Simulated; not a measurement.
# A vibronic line shape

A model of a colour centre with displaced harmonic modes; the modes are chosen for illustration and stand for no material. The left panel shows one vibration and how strongly an electronic transition excites it, the right one the spectrum that follows at 150 K. The transition without any vibration lies at 3.685 eV (dashed).

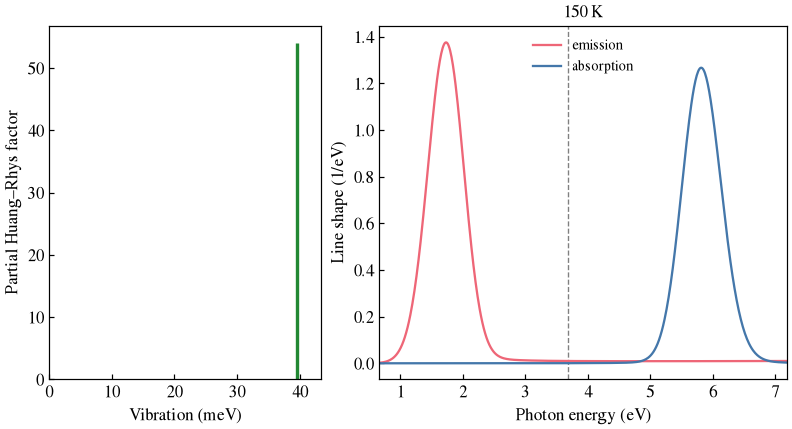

The Huang–Rhys factor is 54.00, the mean number of quanta that the transition leaves behind at low temperature, and the relaxation energy 2.13 eV. At absolute zero the zero-phonon line has a share exp(−54.00) = 3.5 × 10⁻²⁴ of the line shape, before the factor of the photon energy that emission and absorption add, so the spectrum is all sideband. Emission peaks at 1.731 eV and absorption at 5.812 eV, on either side of the zero-phonon line.

Unless a measurement is named, the values are calculated.

Cost of the run (sum-sidebands (post-processing)): 3.8 s of wall time on 1 thread of Arm Neoverse N1, shared host.
